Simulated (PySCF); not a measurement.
Run report: C₆H₇NO₂, saddle-point search (part 2 of 2)

The same run, continued: C₆H₇NO₂, SMILES CC(=O)C1=C(NC=O)C1; B3LYP-D3(BJ)/def2-SVP saddle search from the GFN2-xTB point and Hessian, gas phase (PySCF 2.14.0). The run did not end well.

Geometry of the input (Å):
```
C  -2.3965  1.0936  0.8409
C  -1.0070  0.8326  0.3579
O  -0.0519  1.6201  0.6861
C  -0.6434  -0.2262  -0.4555
C  0.6701  -0.5730  -0.5937
N  1.7265  0.0639  -0.1675
C  3.0258  -0.3629  -0.2038
O  3.9232  0.1755  0.3817
C  -0.3206  -1.6216  -0.9416
H  -2.9337  1.6645  0.0839
H  -2.9267  0.1591  1.0038
H  -2.3660  1.6804  1.7550
H  1.0628  1.0604  0.3812
H  3.1832  -1.2493  -0.8579
H  -0.4583  -2.4723  -0.2823
H  -0.4875  -1.8448  -1.9881
```

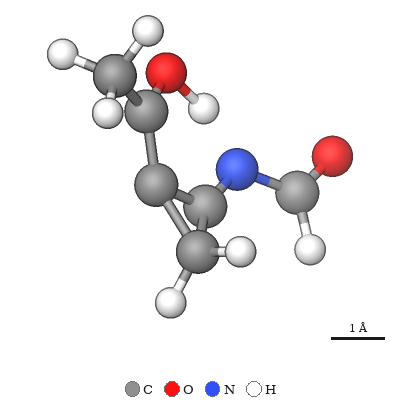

*The geometry at step 19 of the log (ball-and-stick view, seen at a tilt).*

Trajectory as extended XYZ, continued:
```
16
Properties=species:S:1:pos:R:3:forces:R:3 step=14 energy=-11908.79920
C    -2.3358    1.0193    0.8778   -0.0090   0.1300   0.0240
C    -0.9937    0.8692    0.2339   -0.0420   0.0050   0.0510
O    -0.0627    1.6930    0.5522    0.0130   0.0020  -0.0130
C    -0.6478   -0.1306   -0.6972    0.0320  -0.0010  -0.0270
C     0.6639   -0.4570   -0.7744    0.0070  -0.0050   0.0120
N     1.7067    0.1977   -0.3044   -0.0720   0.0560  -0.0200
C     2.9498   -0.3955   -0.1252    0.0340  -0.0840   0.0080
O     3.8516    0.1037    0.4958    0.0120   0.0220  -0.0070
C    -0.2941   -1.5980   -0.9209   -0.0050  -0.0100   0.0010
H    -2.8780    1.8532    0.3919    0.0500  -0.0860   0.0490
H    -2.9357    0.1070    0.7680   -0.0250  -0.0200  -0.0130
H    -2.2157    1.2820    1.9415   -0.0090  -0.0160  -0.0780
H     0.9897    1.2112    0.2170    0.0020   0.0010   0.0150
H     3.0349   -1.3964   -0.6234    0.0120   0.0150  -0.0030
H    -0.3729   -2.3404   -0.1119   -0.0030  -0.0100   0.0040
H    -0.4602   -2.0183   -1.9208    0.0020   0.0000  -0.0050
16
Properties=species:S:1:pos:R:3:forces:R:3 step=15 energy=-11908.79955
C    -2.3375    1.0227    0.8779   -0.0560  -0.1200  -0.0410
C    -0.9948    0.8672    0.2386    0.0210  -0.0030  -0.0420
O    -0.0631    1.6915    0.5542   -0.0090  -0.0010   0.0230
C    -0.6476   -0.1324   -0.6946   -0.0110  -0.0170   0.0310
C     0.6638   -0.4601   -0.7688   -0.0120   0.0240  -0.0110
N     1.7055    0.1981   -0.3025    0.0280  -0.0430   0.0040
C     2.9520   -0.3959   -0.1274   -0.0260   0.0490  -0.0230
O     3.8555    0.1111    0.4843    0.0260  -0.0120   0.0110
C    -0.2940   -1.6010   -0.9177   -0.0040   0.0090   0.0010
H    -2.8672    1.8618    0.3968   -0.0130   0.0290   0.0010
H    -2.9483    0.1144    0.7506    0.0660   0.0980   0.0320
H    -2.2207    1.2732    1.9422   -0.0110  -0.0040   0.0050
H     0.9895    1.2092    0.2213    0.0020   0.0030  -0.0030
H     3.0380   -1.3952   -0.6270    0.0030  -0.0060   0.0080
H    -0.3747   -2.3441   -0.1094   -0.0010  -0.0070   0.0030
H    -0.4565   -2.0207   -1.9186   -0.0040   0.0020   0.0000
16
Properties=species:S:1:pos:R:3:forces:R:3 step=16 energy=-11908.79983
C    -2.3408    1.0228    0.8725    0.0230   0.1370   0.0520
C    -0.9966    0.8666    0.2362   -0.0120  -0.0130   0.0290
O    -0.0654    1.6901    0.5554    0.0180   0.0020  -0.0180
C    -0.6473   -0.1376   -0.6892    0.0010   0.0170  -0.0230
C     0.6641   -0.4616   -0.7679    0.0060  -0.0240   0.0130
N     1.7065    0.1975   -0.3036    0.0080   0.0090   0.0070
C     2.9546   -0.3920   -0.1306    0.0210  -0.0350   0.0020
O     3.8602    0.1159    0.4784   -0.0200   0.0060  -0.0150
C    -0.2936   -1.6040   -0.9153    0.0050  -0.0050   0.0070
H    -2.8625    1.8800    0.4086    0.0250  -0.0590   0.0250
H    -2.9556    0.1258    0.7380   -0.0500  -0.0610  -0.0320
H    -2.2234    1.2544    1.9429   -0.0040  -0.0020  -0.0430
H     0.9894    1.2092    0.2206   -0.0110  -0.0040   0.0040
H     3.0421   -1.3961   -0.6231   -0.0130   0.0350   0.0040
H    -0.3735   -2.3477   -0.1069    0.0050   0.0000  -0.0060
H    -0.4580   -2.0233   -1.9159   -0.0030  -0.0020  -0.0040
16
Properties=species:S:1:pos:R:3:forces:R:3 step=17 energy=-11908.79989
C    -2.3483    1.0330    0.8687   -0.0840  -0.1200  -0.0560
C    -0.9981    0.8602    0.2489   -0.0120  -0.0010  -0.0140
O    -0.0652    1.6827    0.5660   -0.0130  -0.0010   0.0020
C    -0.6465   -0.1498   -0.6693    0.0140   0.0080   0.0020
C     0.6649   -0.4731   -0.7506   -0.0060   0.0150  -0.0040
N     1.7062    0.1896   -0.2884   -0.0120   0.0220  -0.0210
C     2.9638   -0.3844   -0.1421    0.0090  -0.0450   0.0170
O     3.8741    0.1304    0.4534   -0.0030   0.0110  -0.0100
C    -0.2922   -1.6136   -0.9088   -0.0010   0.0000   0.0150
H    -2.8440    1.9047    0.4077    0.0000   0.0000   0.0140
H    -2.9832    0.1459    0.7041    0.1010   0.1340   0.0410
H    -2.2432    1.2468    1.9423   -0.0140  -0.0030   0.0120
H     0.9886    1.1990    0.2317    0.0140   0.0000   0.0190
H     3.0520   -1.3835   -0.6430    0.0050   0.0110  -0.0020
H    -0.3695   -2.3648   -0.1083   -0.0050  -0.0170   0.0160
H    -0.4595   -2.0231   -1.9123    0.0050  -0.0140  -0.0290
16
Properties=species:S:1:pos:R:3:forces:R:3 step=18 energy=-11908.79742
C    -2.3664    1.0499    0.8531    0.0470   0.1740   0.1230
C    -1.0070    0.8491    0.2593   -0.0160   0.0110  -0.0200
O    -0.0718    1.6651    0.5873    0.0020   0.0130   0.0130
C    -0.6458   -0.1697   -0.6458   -0.0050  -0.0530   0.0290
C     0.6659   -0.4907   -0.7237   -0.0220   0.0280  -0.0250
N     1.7054    0.1801   -0.2701    0.1220  -0.0800   0.0400
C     2.9789   -0.3761   -0.1606   -0.0240   0.1890   0.0150
O     3.8984    0.1609    0.4022   -0.0750  -0.0730  -0.0200
C    -0.2875   -1.6326   -0.8976   -0.0070   0.0050  -0.0390
H    -2.8165    1.9667    0.4218    0.0620  -0.1570   0.0760
H    -3.0268    0.1988    0.6522   -0.0410  -0.0430  -0.0450
H    -2.2739    1.2136    1.9423   -0.0220   0.0010  -0.1530
H     0.9869    1.1811    0.2627   -0.0150   0.0030  -0.0360
H     3.0725   -1.3671   -0.6711   -0.0040  -0.0560   0.0010
H    -0.3688   -2.3922   -0.1038    0.0030   0.0150  -0.0060
H    -0.4434   -2.0369   -1.9080   -0.0040   0.0250   0.0480
16
Properties=species:S:1:pos:R:3:forces:R:3 step=19 energy=-11908.79876
C    -2.3630    1.0488    0.8575   -0.0830  -0.1740  -0.1120
C    -1.0052    0.8512    0.2618   -0.0010  -0.0160   0.0260
O    -0.0706    1.6710    0.5819    0.0010  -0.0030  -0.0140
C    -0.6457   -0.1728   -0.6371   -0.0070   0.0420  -0.0200
C     0.6658   -0.4862   -0.7281    0.0250  -0.0500   0.0260
N     1.7074    0.1818   -0.2724   -0.0580   0.0600  -0.0310
C     2.9766   -0.3725   -0.1629   -0.0050  -0.1110  -0.0040
O     3.8959    0.1536    0.4076    0.0190   0.0370   0.0130
C    -0.2860   -1.6317   -0.8954    0.0120  -0.0030   0.0200
H    -2.8074    1.9617    0.4305   -0.0320   0.0560  -0.0100
H    -3.0292    0.1986    0.6356    0.1080   0.1170   0.0500
H    -2.2813    1.2061    1.9417    0.0120   0.0020   0.0640
H     0.9871    1.1861    0.2516    0.0090   0.0010   0.0090
H     3.0657   -1.3704   -0.6679    0.0000   0.0320   0.0020
H    -0.3570   -2.3923   -0.1015   -0.0010   0.0140  -0.0120
H    -0.4531   -2.0331   -1.9030    0.0010  -0.0030  -0.0090
16
Properties=species:S:1:pos:R:3:forces:R:3 step=20 energy=-11908.79622
C    -2.3577    1.0302    0.8589    0.0900   0.1780   0.2170
C    -0.9978    0.8627    0.2633   -0.0040  -0.0560  -0.0110
O    -0.0671    1.6882    0.5787    0.0100   0.0030  -0.0060
C    -0.6431   -0.1514   -0.6461    0.0300   0.0100  -0.0630
C     0.6688   -0.4622   -0.7457   -0.0570  -0.0080  -0.0100
N     1.7114    0.2047   -0.2932    0.0670  -0.0610  -0.0040
C     2.9622   -0.3929   -0.1542    0.0070   0.0710   0.0210
O     3.8845    0.1019    0.4401   -0.0340  -0.0140  -0.0290
C    -0.2810   -1.6104   -0.8973    0.0110  -0.0210   0.0190
H    -2.8378    1.9082    0.3938   -0.0460  -0.0190   0.0140
H    -2.9802    0.1475    0.6845   -0.0840  -0.0790  -0.0590
H    -2.2823    1.2360    1.9406    0.0220   0.0040  -0.1100
H     0.9919    1.2099    0.2379   -0.0280  -0.0070   0.0340
H     3.0280   -1.3897   -0.6632    0.0130   0.0110   0.0120
H    -0.3331   -2.3672   -0.0984   -0.0340   0.0110  -0.0100
H    -0.4666   -2.0154   -1.8998    0.0390  -0.0220  -0.0150
16
Properties=species:S:1:pos:R:3:forces:R:3 step=21 energy=-11908.79170
C    -2.3396    1.0332    0.8812   -0.1980  -0.3720  -0.4300
C    -1.0018    0.8619    0.2266    0.0030   0.1180   0.0210
O    -0.0688    1.6802    0.5524    0.0030  -0.0200   0.0140
C    -0.6504   -0.1356   -0.7124   -0.0360  -0.0750   0.1240
C     0.6610   -0.4690   -0.7661    0.0670  -0.0240   0.0140
N     1.7029    0.1842   -0.2907   -0.1300   0.1100   0.0240
C     2.9587   -0.3853   -0.1285   -0.0080  -0.0820  -0.0230
O     3.8634    0.1361    0.4691    0.0230   0.0370   0.0380
C    -0.2951   -1.6111   -0.9182   -0.0200   0.0230  -0.0840
H    -2.8632    1.8960    0.4347    0.0700   0.0330  -0.0180
H    -2.9790    0.1427    0.7242    0.1820   0.2070   0.1220
H    -2.2044    1.2503    1.9443    0.0000  -0.0050   0.2130
H     0.9886    1.1916    0.2326    0.0430  -0.0010  -0.0670
H     3.0553   -1.3840   -0.6245    0.0100  -0.0420  -0.0220
H    -0.3954   -2.3470   -0.1038    0.0320   0.0290  -0.0270
H    -0.4323   -2.0441   -1.9209   -0.0410   0.0650   0.0990
16
Properties=species:S:1:pos:R:3:forces:R:3 step=22 energy=-11908.79997
C    -2.3512    1.0329    0.8659    0.0210   0.0510   0.0640
C    -0.9984    0.8604    0.2532   -0.0140  -0.0370   0.0180
O    -0.0653    1.6816    0.5733    0.0020   0.0110  -0.0130
C    -0.6458   -0.1519   -0.6606   -0.0020   0.0440  -0.0450
C     0.6653   -0.4705   -0.7494    0.0080  -0.0080   0.0100
N     1.7073    0.1929   -0.2902    0.0160  -0.0070  -0.0130
C     2.9635   -0.3865   -0.1457   -0.0040  -0.0470  -0.0090
O     3.8753    0.1246    0.4502    0.0170   0.0150   0.0010
C    -0.2898   -1.6128   -0.9086    0.0070   0.0010   0.0360
H    -2.8463    1.9004    0.3962   -0.0130  -0.0080   0.0180
H    -2.9782    0.1459    0.7099   -0.0130  -0.0110  -0.0140
H    -2.2530    1.2540    1.9406   -0.0050   0.0020  -0.0480
H     0.9894    1.2003    0.2368   -0.0070  -0.0010   0.0170
H     3.0494   -1.3862   -0.6484   -0.0090   0.0430   0.0130
H    -0.3629   -2.3669   -0.1104   -0.0040  -0.0200   0.0130
H    -0.4593   -2.0183   -1.9126   -0.0010  -0.0250  -0.0490
16
Properties=species:S:1:pos:R:3:forces:R:3 step=23 energy=-11908.80040
C    -2.3483    1.0310    0.8694   -0.0150  -0.0060  -0.0250
C    -0.9985    0.8611    0.2483    0.0080   0.0100  -0.0190
O    -0.0658    1.6822    0.5699    0.0000  -0.0080   0.0050
C    -0.6463   -0.1440   -0.6762    0.0000  -0.0190   0.0200
C     0.6651   -0.4678   -0.7547   -0.0070  -0.0030  -0.0060
N     1.7070    0.1921   -0.2902   -0.0020   0.0040   0.0040
C     2.9619   -0.3891   -0.1407    0.0020   0.0280   0.0060
O     3.8731    0.1218    0.4569   -0.0100  -0.0060  -0.0030
C    -0.2908   -1.6100   -0.9111   -0.0040  -0.0070  -0.0160
H    -2.8537    1.8924    0.3989    0.0070  -0.0120   0.0070
H    -2.9734    0.1398    0.7209    0.0090   0.0130   0.0030
H    -2.2439    1.2601    1.9397    0.0020   0.0010   0.0170
H     0.9896    1.1995    0.2373    0.0000   0.0000  -0.0030
H     3.0476   -1.3851   -0.6458    0.0070  -0.0220  -0.0050
H    -0.3683   -2.3597   -0.1077   -0.0020   0.0110  -0.0090
H    -0.4553   -2.0242   -1.9150    0.0060   0.0140   0.0240
16
Properties=species:S:1:pos:R:3:forces:R:3 step=24 energy=-11908.80044
C    -2.3472    1.0312    0.8697    0.0080   0.0000   0.0210
C    -0.9982    0.8619    0.2463   -0.0040  -0.0050   0.0120
O    -0.0650    1.6825    0.5676   -0.0010   0.0050  -0.0010
C    -0.6466   -0.1456   -0.6749    0.0020   0.0060  -0.0070
C     0.6647   -0.4693   -0.7547    0.0020   0.0070   0.0030
N     1.7065    0.1917   -0.2914    0.0080  -0.0100  -0.0010
C     2.9615   -0.3884   -0.1392    0.0010   0.0030  -0.0010
O     3.8709    0.1247    0.4592   -0.0020  -0.0030  -0.0030
C    -0.2923   -1.6102   -0.9128    0.0010   0.0040   0.0090
H    -2.8557    1.8897    0.3987   -0.0010   0.0060   0.0030
H    -2.9701    0.1386    0.7254   -0.0020  -0.0020  -0.0020
H    -2.2400    1.2621    1.9407   -0.0030  -0.0020  -0.0250
H     0.9893    1.1997    0.2349   -0.0010   0.0020  -0.0010
H     3.0499   -1.3867   -0.6413   -0.0020   0.0050   0.0030
H    -0.3721   -2.3606   -0.1113    0.0010  -0.0090   0.0050
H    -0.4555   -2.0211   -1.9169   -0.0050  -0.0070  -0.0140
```

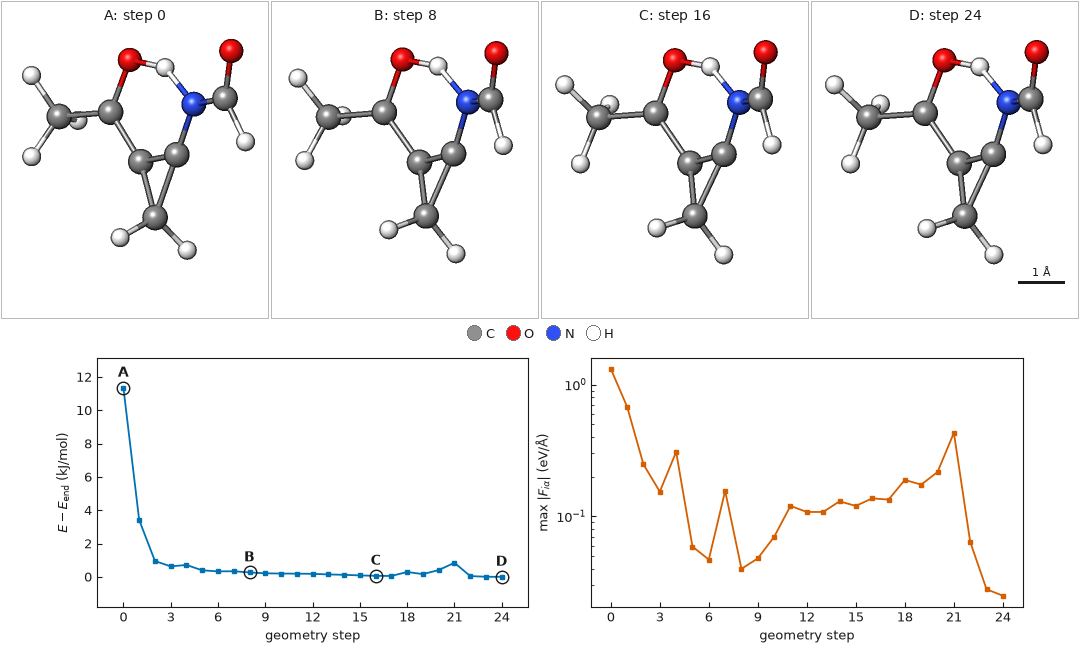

*Frames of the saddle-point search (ball-and-stick view, seen at a tilt) above the curves, on which the letters mark them (steps are counted from 0).*

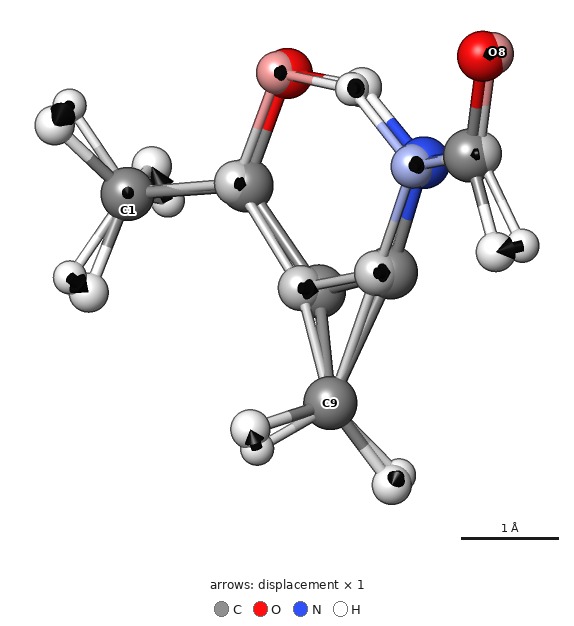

*Start (faint) and end (solid) with the displacements as black arrows, at true length (ball-and-stick view, seen at a tilt). The two geometries are laid on each other by the best rigid fit.*

The relaxation stopped without meeting its thresholds, so the last structure isn't shown to be converged. After 24 geometry steps the energy has fallen by 11.4 kJ/mol. Largest force component: 1.3 eV/Å at the start, 0.025 eV/Å at the end. The atom that moves furthest after the best rigid fit is H12 (0.47 Å). Largest moves by element: H 0.47 Å, C 0.23 Å, N 0.18 Å, O 0.14 Å. Distances before and after: O3–H13 1.284 → 1.206 Å, N6–H13 1.317 → 1.344 Å, C2–C4 1.384 → 1.410 Å, N6–C7 1.368 → 1.391 Å. Among the angles that change: C2–C4–C9 162.0° → 147.8°, N6–C5–C9 164.1° → 157.6°, C5–N6–C7 127.4° → 122.9°. (Atoms are counted from 1 in the order of the input.)

What the run reported:

| quantity | value |
| --- | --- |
| outcome | not converged |
| total energy | −437.640348 hartree |
| wall time | 13 min |
| peak memory | 0.65 GiB |

The run did not converge. At least one of its steps failed, so the values that rest on that step are not results.

Hardware: one thread of Arm Neoverse N1. The host was shared with other jobs.
